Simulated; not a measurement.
**GaN (F-43m): H_i (antibonding, by N), q = +1**

Wanted: the geometry of H_i (antibonding, by N) at charge +1 in GaN (F-43m), and the states that it brings. We take a cell of 54 host atoms with 1 H put in.

Method: plane-wave PAW DFT, r2SCAN; relaxation of all atoms of a supercell at fixed charge in a uniform background; PAW set soft_1.

### 1. Starting point

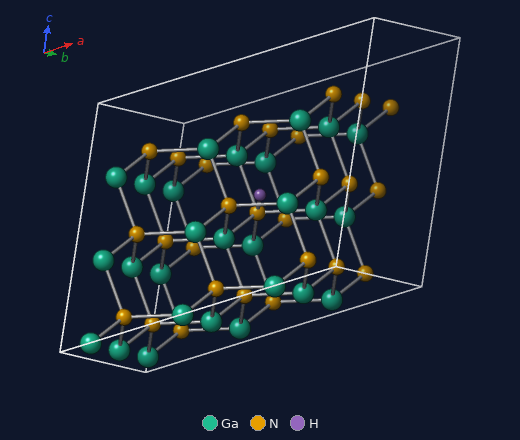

The starting structure, seen slightly off an axis (gallium teal, nitrogen orange, hydrogen purple).

The cell holds 55 atoms: 27 Ga, 27 N and 1 H. Cell: a = 9.542 Å, b = 9.542 Å, c = 9.542 Å, α = 60.0°, β = 60.0°, γ = 60.0°. It derives from GaN (space group F-43m). Nearest the centre at fractional (0.461, 0.284, 0.461): H55 at 0.00 Å, N28 at 1.03 Å, Ga29 at 1.88 Å, Ga45 at 1.88 Å, Ga27 at 1.88 Å, N40 at 2.41 Å, N24 at 2.41 Å, N22 at 2.41 Å. The cell carries charge +1.

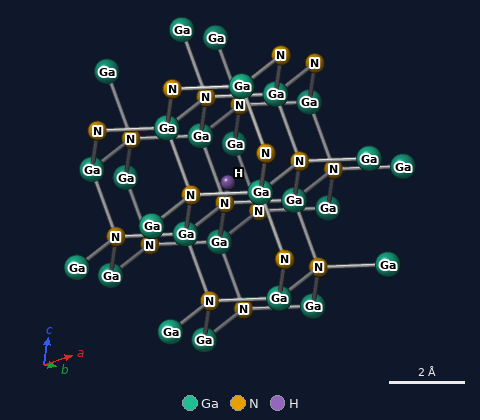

The atoms within 5 Å of the centre.

Structure file:

```xyz
55
Lattice="0.0000 6.7473 6.7473 6.7473 0.0000 6.7473 6.7473 6.7473 0.0000" Properties=species:S:1:pos:R:3 pbc="T T T"
Ga    0.0000    0.0000    0.0000
N     1.1245    1.1245    1.1245
Ga    2.2491    2.2491    0.0000
N     3.3736    3.3736    1.1245
Ga    4.4982    4.4982    0.0000
N     5.6227    5.6227    1.1245
Ga    2.2491    0.0000    2.2491
N     3.3736    1.1245    3.3736
Ga    4.4982    2.2491    2.2491
N     5.6227    3.3736    3.3736
Ga    6.7473    4.4982    2.2491
N     7.8718    5.6227    3.3736
Ga    4.4982    0.0000    4.4982
N     5.6227    1.1245    5.6227
Ga    6.7473    2.2491    4.4982
N     7.8718    3.3736    5.6227
Ga    8.9964    4.4982    4.4982
N    10.1209    5.6227    5.6227
Ga    0.0000    2.2491    2.2491
N     1.1245    3.3736    3.3736
Ga    2.2491    4.4982    2.2491
N     3.3736    5.6227    3.3736
Ga    4.4982    6.7473    2.2491
N     5.6227    7.8718    3.3736
Ga    2.2491    2.2491    4.4982
N     3.3736    3.3736    5.6227
Ga    4.4982    4.4982    4.4982
N     5.6227    5.6227    5.6227
Ga    6.7473    6.7473    4.4982
N     7.8718    7.8718    5.6227
Ga    4.4982    2.2491    6.7473
N     5.6227    3.3736    7.8718
Ga    6.7473    4.4982    6.7473
N     7.8718    5.6227    7.8718
Ga    8.9964    6.7473    6.7473
N    10.1209    7.8718    7.8718
Ga    0.0000    4.4982    4.4982
N     1.1245    5.6227    5.6227
Ga    2.2491    6.7473    4.4982
N     3.3736    7.8718    5.6227
Ga    4.4982    8.9964    4.4982
N     5.6227   10.1209    5.6227
Ga    2.2491    4.4982    6.7473
N     3.3736    5.6227    7.8718
Ga    4.4982    6.7473    6.7473
N     5.6227    7.8718    7.8718
Ga    6.7473    8.9964    6.7473
N     7.8718   10.1209    7.8718
Ga    4.4982    4.4982    8.9964
N     5.6227    5.6227   10.1209
Ga    6.7473    6.7473    8.9964
N     7.8718    7.8718   10.1209
Ga    8.9964    8.9964    8.9964
N    10.1209   10.1209   10.1209
H     5.0281    6.2174    5.0281
```

Screening for the image-charge correction: ε∞ = 6.00, ε0 = 10.56, computed on the host (DFPT, PBEsol, on the r2SCAN cell), and a cell off the functional's own equilibrium shifts the ionic part.

The cell's shortest repeat is 9.5 Å.

### 2. Relaxation, r2SCAN

Random displacements of about 0.05 Å break the site symmetry at the start, so that the relaxation can reach a distorted minimum if there is one. Forces are taken on a 2×2×2 shifted mesh. The cell holds 1 electron fewer than the neutral one, with a uniform background that keeps it neutral on the whole.

qp1.relax/input.yaml reads:

```yaml
crystal:
  lattice:
    - [0.0, 2.24909694, 2.24909694]
    - [2.24909694, 0.0, 2.24909694]
    - [2.24909694, 2.24909694, 0.0]
  atoms:
    - { symbol: Ga, position: [0.0, 0.0, 0.0] }
    - { symbol: "N", position: [0.25, 0.25, 0.25] }
  supercell: [3, 3, 3]
  defects:
    - { interstitial: { symbol: H, position: [0.460735, 0.284462, 0.460735] } }
total_charge: 1
basis:
  ecutwfc: 500
  xc_grid: 2
hamiltonian:
  xc: r2scan
  pseudopotentials: { kind: paw, paw: { folder: soft_1 } }
kpoints:
  mp_grid: { grid: [2, 2, 2], shift: [0.5, 0.5, 0.5] }
scf:
  occupations: { method: fixed }
  max_iter: 80
output:
  forces: true
  charged_corrections:
    epsilon: 6.0
    static_epsilon: 10.56
    defect_position: [0.460735, 0.284462, 0.460735]
relax:
  f_tol: 0.02
  max_steps: 60
  random_displacement: { amplitude: 0.05, seed: 88 }
checkpoint:
  write: "../qp1.relax.run"
  compress: false
  write_wavefunctions: false
  write_every: 100000
```

Launch:

```
> dft run input.yaml --threads 8 --pin off --max-ram 18841MiB --backend cpu --events-out ev --progress --plain --runs-dir out
```

Numbers of over 12 decimals in the logs are rounded to 6 here.

Log:

```text
[... repeated set-up lines and file paths are left out, and long positions are rounded to six places ...]
Engine: dft, aarch64-unknown-linux-gnu
Pseudopotentials: kind: paw
Pseudopotential: Ga, paw, valence charge 13, recommended cutoff 500 eV (meta_gga), soft_1/Ga.paw
Pseudopotential: N, paw, valence charge 5, recommended cutoff 500 eV (meta_gga), soft_1/N.paw
Pseudopotential: H, paw, valence charge 1, recommended cutoff 500 eV (meta_gga), soft_1/H.paw
Functional definition: r2SCAN
  parameter k0 = 0.174
  parameter k1 = 0.065
  parameter a1 = 4.9479
  exchange = r2scan_x(k0 = k0, k1 = k1, a1 = a1)
  correlation = r2scan_c
Crystal: 55 atoms, lattice volume = 614.353 Å³
Basis set: ecut = 500 eV, 15593 PW (Γ), exchange–correlation on 144×144×144 points (8 copies of the dense FFT grid, shifted against one another)
Bands: 298, of which v1, the nominal top of the filled ones, is band 243 counted from 1 (242 counted from 0)
Symmetry: 1 space group operations
k-points: 4 of 8 (time reversal used)
Non-local potential: Ga, projectors of the file, l = 0: 2, l = 1: 2, l = 2: 3, l = 3: 1
Non-local potential: N, projectors of the file, l = 0: 2, l = 1: 2, l = 2: 1
Non-local potential: H, projectors of the file, l = 0: 2, l = 1: 1
PAW form: soft (Blöchl's): semilocal exchange-correlation on the pseudo side does not see the compensation charge
PAW frozen core: Ga, regenerated for the run's functional (the file was generated under x = pbe(κ = 0.804, μ = 0.219515), c = pbe(β = 0.066725))
PAW frozen core: N, regenerated for the run's functional (the file was generated under x = pbe(κ = 0.804, μ = 0.219515), c = pbe(β = 0.066725))
PAW one-centre angular grid: Ga, 590 points (default); XC on 160 Gauss nodes
PAW one-centre angular grid: N, 302 points (default); XC on 160 Gauss nodes
PAW one-centre angular grid: H, 302 points (default); XC on 160 Gauss nodes
Initial density: superposition of atomic densities (chi_scale 0.1, normalization cell, long waves kept (reshape's long-wave potential 0.03 eV rms))
Initial wavefunctions: pseudopotential atomic-orbital guess
Functional: x = r2scan, c = r2scan; τ floored in thin density (d = 2e-4 eV/Å³)
SCF iter   1: F=—  HF=-112800.719929 eV  |F-HF|=—  |Δ(HF+E_count)|=         —  Δρ=1.23e-1  dr2=7.23e1  dr2_τ=7.80e0  ethr=3.10e-3  ⟨swp⟩=4.0  Hψ=3118  notcnv=0  defer=210
preconditioner: auto → Resta (q_TF=auto, 2.624 Å⁻¹)  ε∞=4.3  [insulator: Δε(μ)=3.263 eV  Ē_g=18.054 eV  n_scr=168 (ndim 8)  ℏωp=33.0 eV  f_vac=0.000  ε∞_Penn≈4.3]
SCF iter   2: F=—  HF=-112784.474083 eV  |F-HF|=—  |Δ(HF+E_count)|=    1.62e1  Δρ=5.38e-2  dr2=1.01e1  dr2_τ=1.03e0  ethr=3.10e-3  ⟨swp⟩=3.0  Hψ=2293  notcnv=0  defer=209
SCF iter   3: F=—  HF=-112785.118933 eV  |F-HF|=—  |Δ(HF+E_count)|=   6.45e-1  Δρ=1.83e-2  dr2=1.62e0  dr2_τ=1.10e-1  ethr=2.08e-3  ⟨swp⟩=2.0  Hψ=1311  notcnv=0  defer=206
SCF iter   4: F=—  HF=-112785.013048 eV  |F-HF|=—  |Δ(HF+E_count)|=   1.06e-1  Δρ=4.37e-3  dr2=7.30e-2  dr2_τ=5.44e-3  ethr=3.33e-4  ⟨swp⟩=3.2  Hψ=1973  notcnv=0  defer=212
SCF iter   5: F=—  HF=-112785.056202 eV  |F-HF|=—  |Δ(HF+E_count)|=   4.32e-2  Δρ=2.39e-3  dr2=3.31e-2  dr2_τ=5.21e-3  ethr=1.50e-5  ⟨swp⟩=3.0  Hψ=2614  notcnv=0  defer=210
SCF iter   6: F=—  HF=-112785.048830 eV  |F-HF|=—  |Δ(HF+E_count)|=   7.37e-3  Δρ=3.76e-4  dr2=8.58e-4  dr2_τ=4.85e-5  ethr=6.82e-6  ⟨swp⟩=3.0  Hψ=2301  notcnv=0  defer=212
SCF iter   7: F=—  HF=-112785.049051 eV  |F-HF|=—  |Δ(HF+E_count)|=   2.21e-4  Δρ=1.45e-4  dr2=8.47e-5  dr2_τ=1.20e-5  ethr=1.76e-7  ⟨swp⟩=2.5  Hψ=2066  notcnv=0  defer=212
SCF iter   8: F=—  HF=-112785.049072 eV  |F-HF|=—  |Δ(HF+E_count)|=   2.13e-5  Δρ=5.88e-5  dr2=1.81e-5  dr2_τ=9.16e-7  ethr=2.06e-9  ⟨swp⟩=5.0  Hψ=4732  notcnv=0
SCF iter   9: F=-112785.049078 eV  HF=-112785.049080 eV  |F-HF|=1.79e-6  |Δ(HF+E_count)|=   7.50e-6  Δρ=2.30e-5  dr2=2.76e-6  dr2_τ=3.45e-7  ethr=2.06e-9  ⟨swp⟩=4.0  Hψ=3833  notcnv=0
SCF 1 converged in 9 iterations: F = -112785.049078 eV  dr2 = 2.76e-6
  greatest PAW one-centre occupation: 0.995 electrons in one spin orbital (limit 2), on the Ga atom at site 26 (counted from 0), in its partial waves of l = 2
relax step   1: F+E_penalty+E_count = -112785.04907804 eV  Δ(F+E_penalty+E_count) = +0.000e0 eV  max|allowed force component| = 4.007e0 eV/Å  Δτ_max = 0.0000 Å  (9 SCF iters, dr2 threshold 1.00e-5 eV, accepted)
[... the SCF cycles and remarks between the steps are left out from here to the last step ...]
relax step   2: F+E_penalty+E_count = -112787.14731521 eV  Δ(F+E_penalty+E_count) = -2.098e0 eV  max|allowed force component| = 1.354e0 eV/Å  Δτ_max = 0.1502 Å  (6 SCF iters, dr2 threshold 1.00e-4 eV, accepted)
relax step   3: F+E_penalty+E_count = -112787.66354669 eV  Δ(F+E_penalty+E_count) = -5.162e-1 eV  max|allowed force component| = 2.407e-1 eV/Å  Δτ_max = 0.0778 Å  (6 SCF iters, dr2 threshold 1.00e-4 eV, accepted)
relax step   4: F+E_penalty+E_count = -112787.69028864 eV  Δ(F+E_penalty+E_count) = -2.674e-2 eV  max|allowed force component| = 1.246e-1 eV/Å  Δτ_max = 0.0276 Å  (6 SCF iters, dr2 threshold 3.62e-6 eV, accepted)
relax step   5: F+E_penalty+E_count = -112787.69809909 eV  Δ(F+E_penalty+E_count) = -7.810e-3 eV  max|allowed force component| = 3.765e-2 eV/Å  Δτ_max = 0.0552 Å  (6 SCF iters, dr2 threshold 9.70e-7 eV, accepted)
SCF iter   1: F=—  HF=-112787.698279 eV  |F-HF|=—  |Δ(HF+E_count)|=         —  Δρ=4.20e-4  dr2=5.62e-4  dr2_τ=1.45e-3  ethr=1.07e-6  ⟨swp⟩=3.0  Hψ=2740  notcnv=0  defer=212
SCF iter   2: F=—  HF=-112787.698479 eV  |F-HF|=—  |Δ(HF+E_count)|=   2.00e-4  Δρ=2.23e-4  dr2=1.48e-4  dr2_τ=5.81e-6  ethr=1.16e-7  ⟨swp⟩=2.0  Hψ=2210  notcnv=0  defer=209
SCF iter   3: F=—  HF=-112787.698472 eV  |F-HF|=—  |Δ(HF+E_count)|=   6.88e-6  Δρ=2.99e-5  dr2=3.92e-6  dr2_τ=4.98e-7  ethr=3.05e-8  ⟨swp⟩=3.0  Hψ=2015  notcnv=0  defer=199
SCF iter   4: F=—  HF=-112787.698427 eV  |F-HF|=—  |Δ(HF+E_count)|=   4.54e-5  Δρ=1.40e-5  dr2=8.78e-7  dr2_τ=1.08e-7  ethr=8.07e-10  ⟨swp⟩=3.0  Hψ=2047  notcnv=0  defer=199
SCF iter   5: F=—  HF=-112787.698427 eV  |F-HF|=—  |Δ(HF+E_count)|=   6.94e-8  Δρ=5.22e-6  dr2=1.45e-7  dr2_τ=1.43e-8  ethr=1.81e-10  ⟨swp⟩=2.2  Hψ=1966  notcnv=0  defer=199
SCF iter   6: F=-112787.698427 eV  HF=-112787.698427 eV  |F-HF|=6.11e-9  |Δ(HF+E_count)|=   1.19e-9  Δρ=1.60e-6  dr2=1.60e-8  dr2_τ=1.03e-9  ethr=2.06e-11  ⟨swp⟩=4.0  Hψ=3989  notcnv=0
SCF 6 converged in 6 iterations: F = -112787.698427 eV  dr2 = 1.60e-8
relax step   6: F+E_penalty+E_count = -112787.69842672 eV  Δ(F+E_penalty+E_count) = -3.276e-4 eV  max|allowed force component| = 1.959e-2 eV/Å  Δτ_max = 0.0081 Å  (6 SCF iters, accepted)
NSCF: frozen V_eff on 4 k-points
the band table was solved once a step of the walk had ended and its energy, with any forces and stress, was formed, with the checks that follow a solve (4666 applications of the Hamiltonian). They found nothing against the state; [...]
iter 1 solved again at ethr=3.30e-12 eV; its pass at ethr=3.10e-3 eV (dr2=1.61e-8 eV) is discarded
SCF iter   1: F=—  HF=-112787.698427 eV  |F-HF|=—  |Δ(HF+E_count)|=         —  Δρ=1.60e-6  dr2=1.60e-8  dr2_τ=1.03e-9  ethr=3.30e-12  ⟨swp⟩=2.0  Hψ=4263  notcnv=0
SCF iter   2: F=-112787.698427 eV  HF=-112787.698427 eV  |F-HF|=1.82e-9  |Δ(HF+E_count)|=  2.91e-11  Δρ=7.32e-7  dr2=3.52e-9  dr2_τ=3.18e-10  ethr=3.30e-12  ⟨swp⟩=3.2  Hψ=3153  notcnv=0
SCF 7 converged in 2 iterations: F = -112787.698427 eV  dr2 = 3.52e-9
NSCF: frozen V_eff on 4 k-points
the band table was solved once a step of the walk had ended and its energy, with any forces and stress, was formed, with the checks that follow a solve (3593 applications of the Hamiltonian). They found nothing against the state; [...]
SCF converged after 2 iterations
Free energy (F): -112787.698427 eV
Harris-Foulkes:  -112787.698427 eV  (|F-HF|=1.82e-9)
Internal energy: -112787.698427 eV  (E = F + TS)
E sigma→0 (E₀):  -112787.698427 eV
Fermi energy:    9.390308 eV
--- Per-component energies (eV) ---
  E_band       = -404.973876
  E_kinetic    = 6498.235241
  E_local      = -38146.594334  (includes V_loc(G=0)·N_el)
  E_nonlocal   = -1432.777343
  E_hartree    = 24229.327114
  E_xc         = -3128.654328
  E_vxc        = -3781.362165  (∫ρ·V_xc dr)
  E_paw        = -57818.220129  (= ΣΔE_a)
  E_vpaw       = -12207.273935  (= ΣTr[D̂ρ^β])
  E_aug_tail   = 0.000394  (compensation charges beyond the density's cutoff)
  E_vtau       = 206.144102  (kinetic-family band-sum trace: ∫τ·v_τ [+ j·A + Jᵃ·Aᵃ] dr)
  E_ewald      = -42970.584027
  E_core_change = -18.431014  (= ΣΔE_core)
  E_smearing   = -0.000000  (= −TS)
  E_closure    = 0.000000  (closes the sum)
  E_deformation_potential = 18.137281  (in the stress; not in F)
  Σ components = -112787.698427   (vs F -112787.698427, Δ=0.00e0)
--- Forces (eV/Å), atoms counted from 1 ---
  atom   1  Ga     0.00003055    -0.00048115     0.00014395
  atom   2  N      0.00004349     0.00017866     0.00009713
  [... 19 atoms left out ...]
  atom  22  N     -0.00091220     0.00169766    -0.00077386
  atom  23  Ga     0.00018983    -0.00051561     0.00293371
  atom  24  N      0.00009423     0.00234437    -0.00200250
  [... 2 atoms left out ...]
  atom  27  Ga     0.00058447     0.00240311     0.00071757
  atom  28  N      0.01564524    -0.01944043     0.01668092
  atom  29  Ga    -0.00146998     0.00042025    -0.00025519
  [... 10 atoms left out ...]
  atom  40  N     -0.00189278     0.00192999    -0.00037842
  atom  41  Ga     0.00020574    -0.00302083     0.00018496
  [... 3 atoms left out ...]
  atom  45  Ga    -0.00003123     0.00030139    -0.00198298
  [... 9 atoms left out ...]
  atom  55  H     -0.01855991     0.01797430    -0.01856299
  max |Σ_I F_I| component: 6.70e-3 eV/Å
--- Charged-cell corrections in eV (Makov–Payne, q = +1.000 e, ε = 10.560) ---
  F (periodic)     = -112787.698427  (uncorrected; the corrections below are reported, never added to it)
  E_corr1          = +0.231646  (monopole, q²α_M/2εL)
  F Makov-Payne    = -112787.466781  (F + E_corr1; no measured alignment; for a localised charge, not one spread in a band: unchecked)
  no potential alignment in this run, which stands beside a crystal: run the host's input off dft write-host-input, and read the two finished runs by dft place-levels (neither reads a slab, a wire or a sheet, whose cell leaves a vacuum)
--- Band table (eV) ---
  k-point 0: bands = ["-8.0920", "-7.1554", "-6.7557", "-6.6133", [... 290 left out ...] "18.9062", "19.0089", "19.6552", "20.0808"]
  k-point 1: bands = ["-8.0826", "-7.0106", "-6.8652", "-6.7322", [... 290 left out ...] "18.5209", "19.0891", "19.2037", "19.4471"]
  [... further k-points left out ...]
--- Relaxed structure (6 steps of the walk, 6 accepted, 0 SCFs on fresh bases) ---
  F+E_penalty+E_count = -112787.69842672 eV   max|allowed force component| = 1.959e-2 eV/Å
  atoms:
    - { symbol: Ga, position: [-0.001008, 0.000480, -0.000653] }
    - { symbol: N, position: [0.083174, 0.082351, 0.083524] }
    [... 19 atoms left out ...]
    - { symbol: N, position: [0.415188, 0.084958, 0.415544] }
    - { symbol: Ga, position: [0.330682, 0.001151, 0.666938] }
    - { symbol: N, position: [0.415188, 0.084951, 0.750025] }
    [... 2 atoms left out ...]
    - { symbol: Ga, position: [0.323465, 0.334086, 0.323832] }
    - { symbol: N, position: [0.422507, 0.397419, 0.422879] }
    - { symbol: Ga, position: [0.323491, 0.334079, 0.684286] }
    [... 10 atoms left out ...]
    - { symbol: N, position: [0.749679, 0.084954, 0.415537] }
    - { symbol: Ga, position: [0.666582, 0.001158, 0.666932] }
    [... 3 atoms left out ...]
    - { symbol: Ga, position: [0.683939, 0.334084, 0.323843] }
    [... 9 atoms left out ...]
    - { symbol: H, position: [0.466660, 0.264962, 0.466983] }
```

Wall time 3.2 min (8 threads of Arm Neoverse V1, shared host); peak memory 4.8 GiB.

Relaxation path:

```
step  energy less that of the first step (eV)  largest force component (eV/Å)
   1                                   0.0000                          4.0070
   2                                  -2.0982                          1.3536
   3                                  -2.6145                          0.2407
   4                                  -2.6412                          0.1246
   5                                  -2.6490                          0.0376
   6                                  -2.6493                          0.0196
```

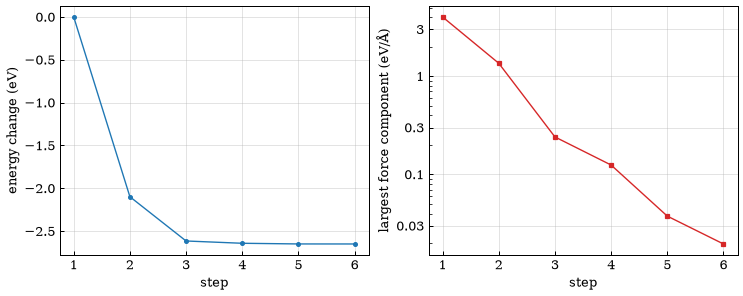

Energy and largest force along the relaxation.

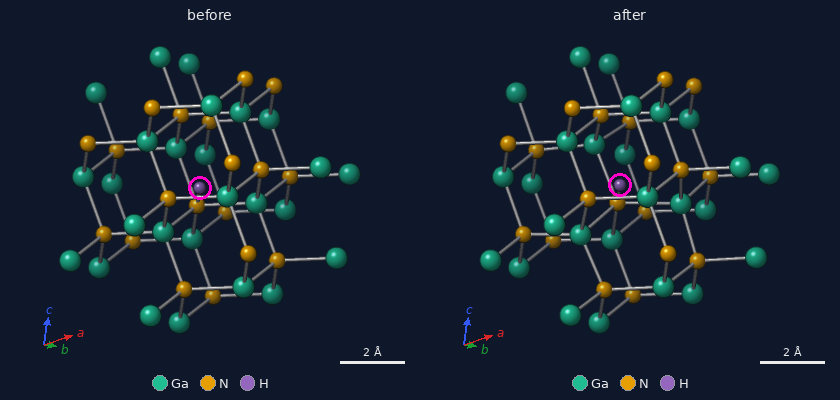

Before and after: the atoms that start within 5 Å of the centre. H55, which moves most, is ringed if it is among them.

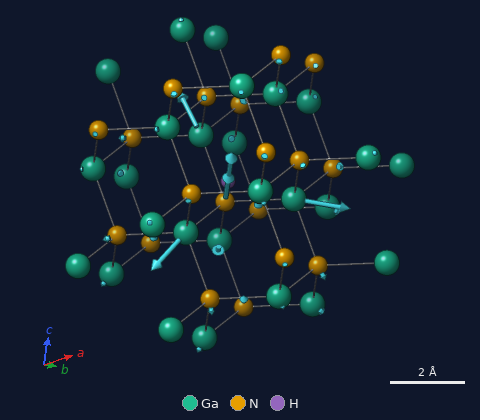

Displacements in the relaxation from the typed sites near the centre, exaggerated, the mean shift taken out; the longest in the cell stands for 0.15 Å.

The atoms that moved most (Å, from the sites as typed, ahead of the random displacement, the mean shift of all atoms taken out):

```
atom      dx      dy      dz  length
 H55  -0.088   0.087  -0.088   0.151
Ga27  -0.057  -0.126  -0.057   0.150
Ga45  -0.057   0.057   0.126   0.150
Ga29   0.126   0.057  -0.057   0.149
 N28  -0.086   0.086  -0.086   0.149
Ga33   0.034  -0.034   0.034   0.059
 N16  -0.018   0.018  -0.012   0.029
 N34  -0.018   0.012  -0.018   0.029
```

The largest force component ends at 0.0196 eV/Å, within the tolerance of 0.02 eV/Å. The energy fell by 2.65 eV, counted from the randomly displaced start.

Neighbours of H55 at the end:

```
atom  distance (Å)
 N28         1.032
Ga27         2.057
Ga45         2.058
Ga29         2.058
 N22         2.315
 N40         2.316
 N24         2.316
Ga39         2.765
Ga23         2.766
Ga41         2.766
```

### 3. Results

| Item | Value |
| --- | --- |
| charge | +1 |
| total moment | none, the run has no spin polarisation |
| energy gained in the first finished relaxation of this state as set up | 2.65 eV, from the start as set up |
| largest displacement from the places given at the start | 0.15 Å |
| neighbours of H55 | N 1.03, Ga 2.06, Ga 2.06, Ga 2.06, N 2.32, N 2.32, N 2.32 Å |

At charge +1 the cell relaxes by 2.65 eV from its start (a figure that depends in part on that start) in its first finished relaxation; after the last one (r2SCAN) atoms stand up to 0.15 Å from the places given at the start. The energy fell by 2.649 eV from the randomly displaced start; against the sites as typed, H55 ends farthest off, by 0.15 Å, once the mean shift is taken out. The character of the states at the filling edge was not obtained, because no run with that analysis finished for this charge. Keep in mind: r2SCAN makes the gap too small and tends to spread out bound carriers.

[Logs are printed without paths, hosts, clocks, repeated set-up lines and the standing remarks that a program may print on its own settings, such as how far it seeks lower states.]

[Hosts, paths, dates, database ids (printed as entryN), source tags and the programs' standing remarks are cut or masked in the printed files.]

[A defect's name tells the site on which it was built; relaxed atoms can leave that site.]

[For some hosts the program warned that the k-mesh of the response run may be too coarse for force constants and the static dielectric constant; such warnings are not shown here.]
